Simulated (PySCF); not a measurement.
## Electronic structure of C5H13N3Si in real space

```
atom    x (Å)    y (Å)    z (Å)
   C   0.9905  -1.3578   1.5784
   C   0.8628  -0.6912   0.4264
  Si   2.4096  -0.4627  -0.6485
   N   2.3934   1.1672  -1.2225
   N  -0.3120  -0.0659   0.0216
   C  -0.6534  -0.1352  -1.3821
   C  -1.4775  -0.1430   0.8799
   C  -2.4239   0.9806   0.5977
   N  -3.6596   0.7765   0.5509
   H   1.9502  -1.7382   1.8776
   H   0.1824  -1.5570   2.2627
   H   3.5738  -0.8315   0.1711
   H   2.4141  -1.2887  -1.8622
   H   3.1542   1.4686  -1.8099
   H   2.1655   1.8979  -0.5663
   H   0.2138   0.1186  -1.9845
   H  -1.4487   0.5807  -1.5925
   H  -1.0108  -1.1339  -1.6684
   H  -2.0138  -1.0998   0.7944
   H  -1.1479  -0.0193   1.9166
   H  -1.9340   1.9572   0.4716
   H  -4.2390   1.5965   0.3855
```

Geometry: GFN2-xTB.

These are results of PBE0/pcSseg-1, SCF density, gas phase, non-relativistic (PySCF), not measurements.

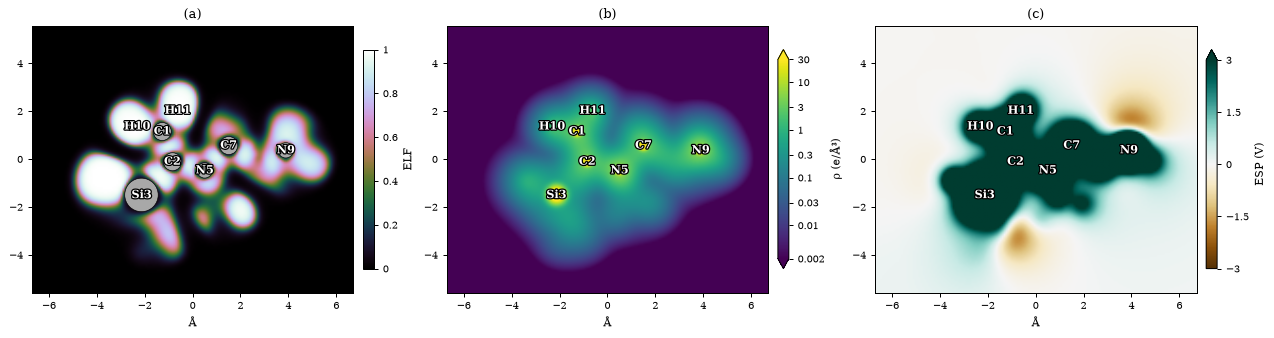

Figure 1. (a) electron localisation function; (b) total electron density; (c) molecular electrostatic potential on the plane of atoms Si3, C2 and N5. Grey discs cover the atomic cores in the ELF map.

Q: Read the bonding off the picture.

A: Atoms in the plane: C, Si, N and H.
C–C (1.34 Å): ρ is about 2.3 e/Å³ halfway; the ELF peaks at about 0.90 between the atoms; a short, multiple covalent bond.
C–Si (1.90 Å): ρ is about 0.94 e/Å³ halfway; the ELF peaks at about 1 between the atoms; localised, covalent bonding.
C–N (1.39 Å): the density is about 2.1 e/Å³ at the midpoint; the ELF peaks at about 0.90 between the atoms: localised, covalent bonding.
C–N (1.45 Å): ρ is about 1.9 e/Å³ halfway; the ELF peaks at about 0.95 between the atoms (a shared electron pair).
The ELF also peaks beside N4 and N9, away from the bonds: lone-pair regions.
In this plane, outside the dense part of the molecule, the potential is most negative (−1.8 V) near N9.

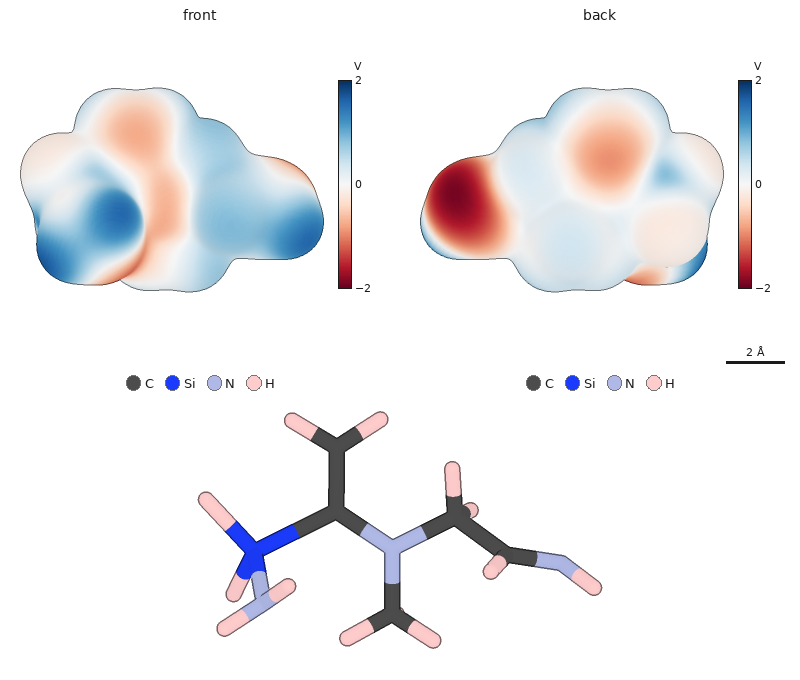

Figure 2. The molecular electrostatic potential painted on the density surface at 0.002 e/bohr³, seen from the front and from behind; red is negative and blue positive. The bare structure is drawn below in the same view.

Q: Which sites attract a positive test charge, and which a negative one?

A: A positive charge is drawn to the negative regions and a negative charge to the positive ones. The most negative region (about −1.9 V) lies over N9, the most positive (about +1.6 V) over H14, H15 and H22. N9 is a likely acceptor of a hydrogen bond.

Q: How polar is the molecule by this calculation?

A: Its dipole moment is 2.64 D.

The PBE0/pcSseg-1 NMR shielding run behind this (22 atoms in its input) took 2.8 min (wall time) on one thread of Intel Xeon at 2.5 GHz, with a peak memory of 1.1 GiB. The host was shared, so the time is rough.
